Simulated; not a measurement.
# The band structure of InTe

A single layer of InTe with a hexagonal cell, 5.6 Å from its lowest to its highest nuclei, a = 4.388 Å in the plane. The plot shows bands computed with PBE (a plane-wave cutoff of 420 eV and 6 × 6 × 1 k-points). Dots are the computed points. Zero is the top of the valence band.

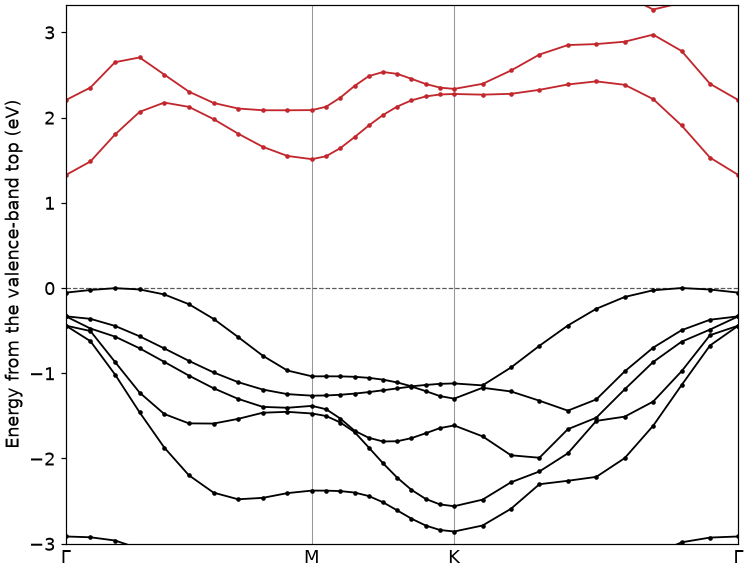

**Where on the path is the highest filled state?** Between Γ and K (about 20 % of the way from Γ). Another maximum, between Γ and M (about 20 % of the way from Γ), lies only 2 meV lower.

**Where does the lowest empty state lie?** At Γ.

**Is the gap on this path direct, and how large is it?** Indirect, 1.33 eV; the smallest vertical gap is 1.38 eV.

PBE as a rule gives too small a gap, so the measured one is probably larger. Spin–orbit coupling is left out.

Measured cost: 13 s on 1 × NVIDIA H100 80GB HBM3 (shared by up to 6 runs) with 3 threads of AMD EPYC 7R13 (Zen 3), shared host (SCF and bands, PBE, InTe, 4 atoms, k-mesh 6×6×1, cutoff 420 eV).
